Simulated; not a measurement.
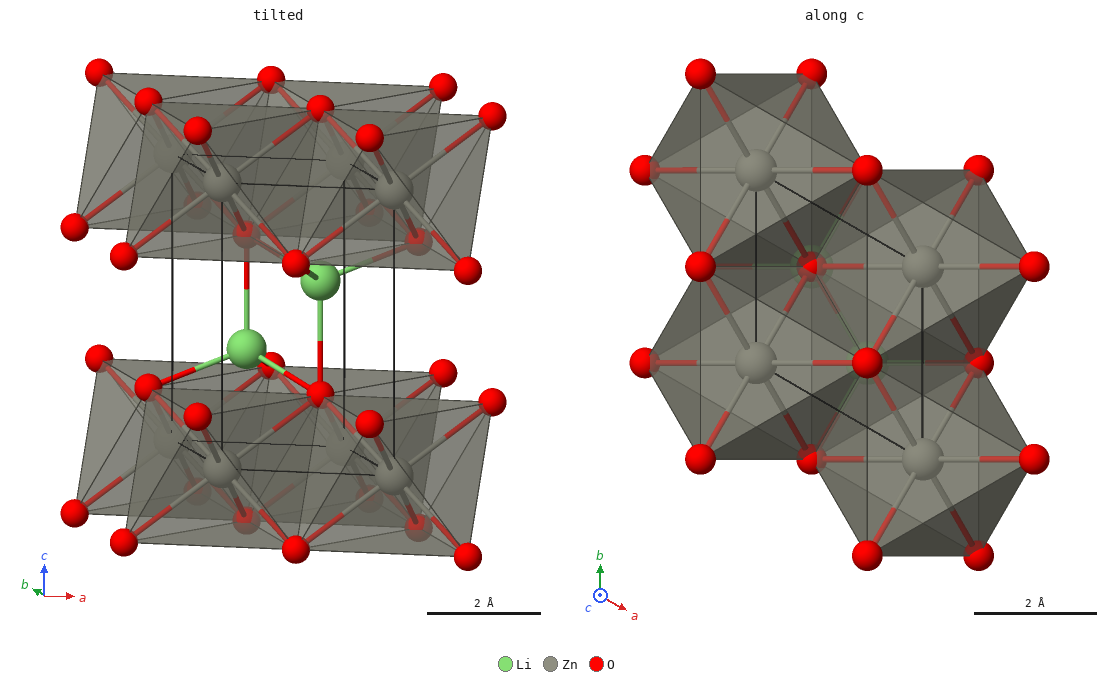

This polyhedral model is shown slightly off an axis and along the c axis. Thin lines show the conventional unit cell, with boundary atoms drawn in all their periodic places. Some atoms of the next cells are drawn as well.

Li₂ZnO₂, CaAl₂Si₂ type, space group P-3m1 (No. 164), a = 3.160 Å, b = 3.160 Å, c = 5.178 Å, α = 90.00°, β = 90.00°, γ = 120.00°. The structure was taken from a structure type filled with these elements by a generator (whether the compound takes this form wasn't checked). Earlier steps of the study, as a rule a relaxation of our own, may have changed the cell and positions, so they can lie some per cent off the listed ones. An electronic-structure calculation with the program was run on it.

This one geometry was computed with an electronic-structure code (DFT, plane waves, PAW) at three levels of theory: HSE06, PBE and r2SCAN.

Question: Which level gives the highest pressure at this volume, and what does that say about its equilibrium volume?

Answer: Highest: PBE (0.0 GPa), which points to the largest equilibrium volume. Lowest, with the smallest volume: HSE06 (-4.9 GPa) and r2SCAN (-5.1 GPa). Levels within 0.5 GPa of each other can't be told apart.

Question: How does the band gap change with the level of theory?

Answer: PBE: a gap of 2.93 eV, indirect; r2SCAN: a gap of 3.54 eV, indirect; HSE06: a gap of 4.66 eV, indirect.

Question: Collect the results in a table.

Answer:
| level | cutoff (eV) | k-mesh of the run's cell | gap (eV) | pressure (GPa) |
| --- | --- | --- | --- | --- |
| HSE06 | 420 | 6×6×4 | 4.66 | -4.9 |
| PBE | 420 | 12×12×6 | 2.93 | 0.0 |
| r2SCAN | 500 | 12×12×6 | 3.54 | -5.1 |

Gaps are taken on the k-mesh, the band path or extra points of each run.

Wall times with 5 atoms in the input: PBE single point, 35 s; r2SCAN single point, 43 s; HSE06 single point, 3.7 min. They ran on one thread of Intel Xeon 6975P-C (Granite Rapids). Launch command: `dft run input.yaml --threads 1 --pin off --max-ram 2560MiB --backend cpu --events-out ev --progress --plain --runs-dir out`. This isn't a like-for-like benchmark. The hosts were shared, so the times are rough. The program was a development build.
